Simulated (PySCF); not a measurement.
# NMR shielding calculation, with input and output: C$_{4}$H$_{14}$GeSi

The run: NMR shielding calculation of C$_{4}$H$_{14}$GeSi. Method and program: GIAO CAM-B3LYP/pcSseg-1 NMR shielding, non-relativistic, IEF-PCM acetonitrile (PySCF 2.14.0).

The geometry comes from this level: GFN2-xTB. Figures and captions count atoms from 1; the log counts them from 0 in places.

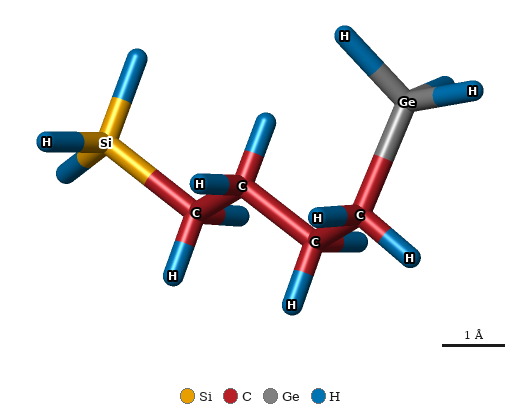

*The input geometry (stick view, seen at a tilt). Sticks mark near contacts.*

Bond lengths as drawn: C–C 1.52 Å, C–Ge 1.98 Å, C–H 1.09 to 1.10 Å, C–Si 1.90 Å, Ge–H 1.50 Å and H–Si 1.46 Å.

## Input
```
{"job": {"xc": "CAM-B3LYP", "basis": "pcSseg-1", "solvent": "acetonitrile", "kind": "nmr", "pop": true}, "charge": 0, "multiplicity": 1}
Si    -3.082413     0.680537     0.609566
C     -1.804206    -0.151440    -0.525852
C     -0.410144    -0.214773     0.088233
C      0.608512    -0.864487    -0.841804
C      1.994986    -0.941669    -0.213218
Ge     2.760124     0.815789     0.267375
H     -2.649763     2.046118     0.912505
H     -3.196378    -0.081501     1.855342
H     -4.378162     0.708927    -0.071188
H     -1.748139     0.386608    -1.474952
H     -2.130572    -1.165581    -0.768557
H     -0.445896    -0.774184     1.026792
H     -0.069324     0.800008     0.322407
H      0.270232    -1.872123    -1.103664
H      0.664057    -0.286381    -1.768927
H      1.958924    -1.566431     0.681867
H      2.678871    -1.432394    -0.910030
H      4.246708     0.722505     0.422274
H      2.491644     1.840125    -0.789873
H      2.235789     1.361023     1.557898
```

The first line tells a small driver script what to run in PySCF; the rest is the geometry in Å.

Launched with:
```bash
OMP_NUM_THREADS=1 python <driver script> task.json out
```

## What the program printed
```
coarse grid: 69160 points
cycle   1  E = -2527.0541134553  dE = -3.580e-01  |g| = 8.857e-01  |ddm| = 3.838e+00
cycle   2  E = -2527.0598884812  dE = -5.775e-03  |g| = 8.042e-01  |ddm| = 7.709e-01
cycle   3  E = -2527.1161062305  dE = -5.622e-02  |g| = 6.382e-02  |ddm| = 4.275e-01
cycle   4  E = -2527.1165373538  dE = -4.311e-04  |g| = 9.401e-03  |ddm| = 4.751e-02
cycle   5  E = -2527.1165514973  dE = -1.414e-05  |g| = 4.712e-03  |ddm| = 1.228e-02
cycle   6  E = -2527.1165572055  dE = -5.708e-06  |g| = 6.004e-04  |ddm| = 5.068e-03
final grid: 145008 points
cycle   7  E = -2527.1165538348  dE = -6.302e-08  |g| = 4.800e-04  |ddm| = 1.624e-03
cycle   8  E = -2527.1165538365  dE = -1.711e-09  |g| = 4.660e-04  |ddm| = 7.543e-04
cycle   9  E = -2527.1165538880  dE = -5.149e-08  |g| = 3.149e-05  |ddm| = 3.503e-04
cycle  10  E = -2527.1165538882  dE = -1.937e-10  |g| = 6.584e-06  |ddm| = 3.684e-05
```

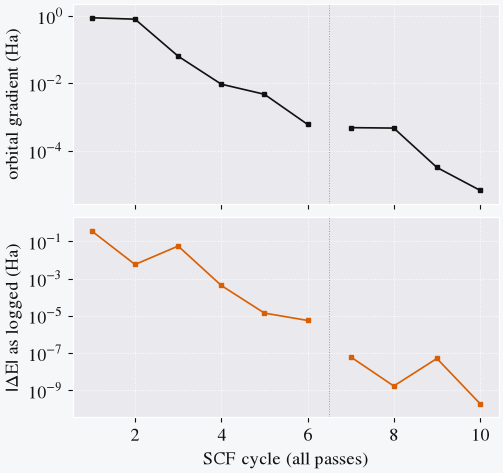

*Convergence of the self-consistent field: orbital gradient and size of the energy change against the SCF cycle. The dotted line marks the change from a coarse to the final integration grid.*

The first 6 cycles use a coarse grid, the final grid takes over at cycle 7, and the field converges after 10 cycles in all.

```
converged SCF energy = -2527.1165538882

GIAO shielding tensors (ppm)
atom      isotropic    diamagn.    paramagn.     s11        s22        s33       span
  0 Si     412.254     878.649    -466.396    382.599    390.904    463.258     80.659
  1 C      172.837     249.923     -77.086    163.166    164.452    190.893     27.727
  2 C      151.823     251.790     -99.968    137.138    147.670    170.661     33.523
  3 C      148.613     247.618     -99.005    134.268    146.565    165.006     30.738
  4 C      172.179     248.218     -76.039    160.730    165.197    190.609     29.879
  5 Ge    1558.159    2754.657   -1196.498   1465.243   1526.029   1683.205    217.962
  6 H       28.144      29.166      -1.022     24.683     26.984     32.766      8.083
  7 H       28.127      29.020      -0.893     24.836     26.491     33.056      8.220
  8 H       27.986      28.049      -0.063     24.514     25.546     33.897      9.383
  9 H       31.047      31.830      -0.783     26.067     30.611     36.462     10.395
 10 H       30.958      31.148      -0.190     25.938     30.176     36.761     10.823
 11 H       30.539      35.046      -4.507     25.387     32.208     34.021      8.633
 12 H       30.439      35.867      -5.428     23.580     31.657     36.080     12.501
 13 H       29.871      32.181      -2.309     24.376     29.960     35.278     10.902
 14 H       30.318      33.178      -2.861     25.947     30.734     34.273      8.327
 15 H       30.621      30.932      -0.311     25.847     29.110     36.906     11.059
 16 H       30.379      28.995       1.384     24.021     28.936     38.180     14.159
 17 H       28.472      28.796      -0.324     21.763     22.679     40.973     19.210
 18 H       28.563      29.971      -1.408     22.036     24.178     39.474     17.438
 19 H       28.277      30.113      -1.836     21.299     24.336     39.194     17.895
```

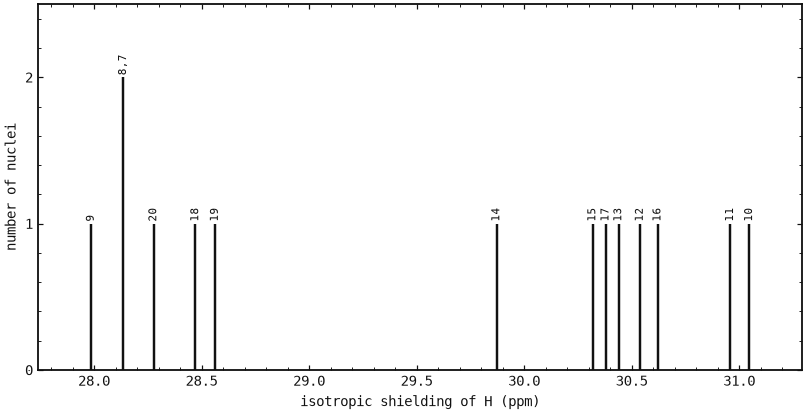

*Isotropic shieldings of the hydrogen nuclei in this fixed geometry, labelled by atom number; shielding grows to the right, so chemical shift grows to the left.*

The least shielded is H9 (28.0 ppm), the most shielded H10 (31.0 ppm).

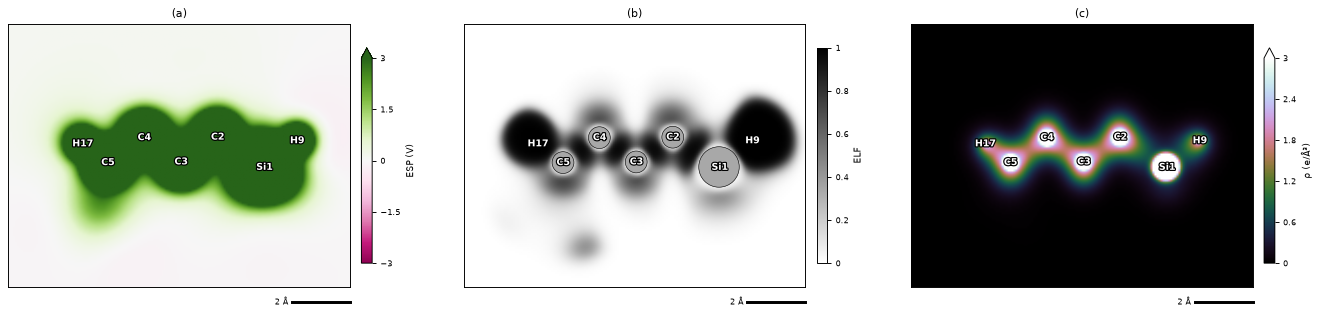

*(a) electrostatic potential; (b) electron localisation function; (c) total electron density on the plane of atoms C2, C3 and C4. Grey discs, where drawn, cover atomic cores.*

C–Si (1.90 Å): ρ is about 0.93 e/Å³ halfway; the ELF peaks at about 0.95 between the atoms, which marks a shared electron pair. The potential has no marked negative region in this plane.

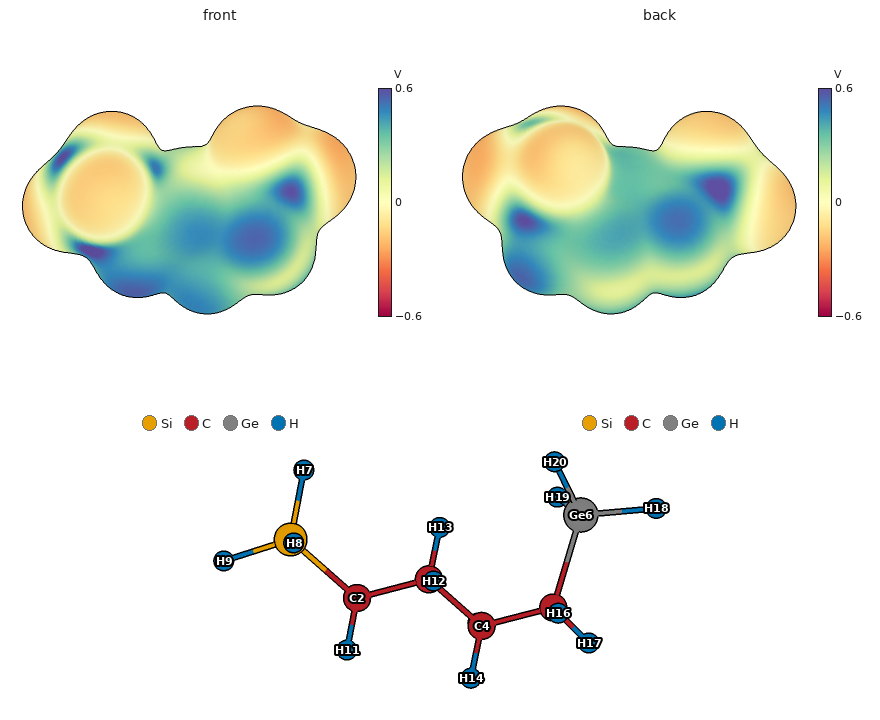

*The electrostatic potential painted on the density surface at 0.001 e/bohr³, seen face on and from behind; the colour scale runs from red (negative) to blue (positive). The bare structure is drawn below in the same view.*

## Key numbers

| quantity | value |
| --- | --- |
| outcome | converged |
| total energy | −2527.116554 hartree |
| HOMO | −9.45 eV |
| LUMO | 1.99 eV |
| dipole moment | 1.36 D |
| isotropic shielding, Si | 412.3 ppm |
| isotropic shielding, C | 148.6 to 172.8 ppm |
| isotropic shielding, Ge | 1558.2 ppm |
| isotropic shielding, H | 28.0 to 31.0 ppm |
| hardware | 1 CPU thread, shared host |
| wall time | 52 s |
| peak memory | 1.2 GiB |

## Notes

Spin–orbit coupling is left out, which matters for the heavy atoms.

Hardware used: one thread of Intel Xeon Platinum 8581C. The machine was shared with other jobs.
